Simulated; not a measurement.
# Band structure of 1T-PbCl₂ monolayer

1T-PbCl₂ monolayer, a = 4.328 Å in the plane. These bands were calculated with the PBE functional (a plane-wave cutoff of 420 eV and 18 × 18 × 1 k-points). Zero is the top of the valence band.

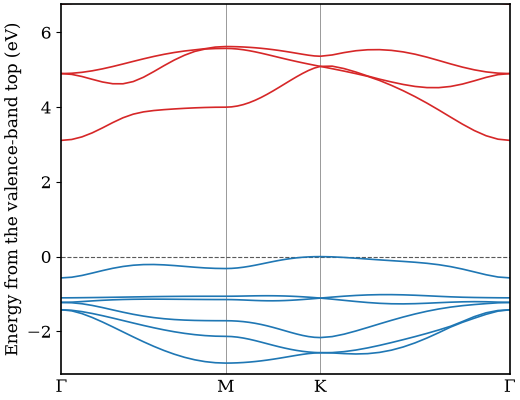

## Questions

1. Where on the path is the highest filled state?
2. Where does the lowest empty state lie?
3. Is the gap on this path direct, and how large is it?

## Answers

1. At K.
2. At Γ.
3. Indirect, 3.11 eV; the smallest vertical gap is 3.68 eV.

PBE as a rule gives too small a gap, so the measured one is probably larger. Spin–orbit coupling is left out.

Cost of the run (SCF, bands and DOS, PBE-D3(BJ), PbCl2, 3 atoms, k-mesh 18×18×1, cutoff 420 eV): 23 s of wall time on 2 threads of Arm Neoverse V2, shared host.
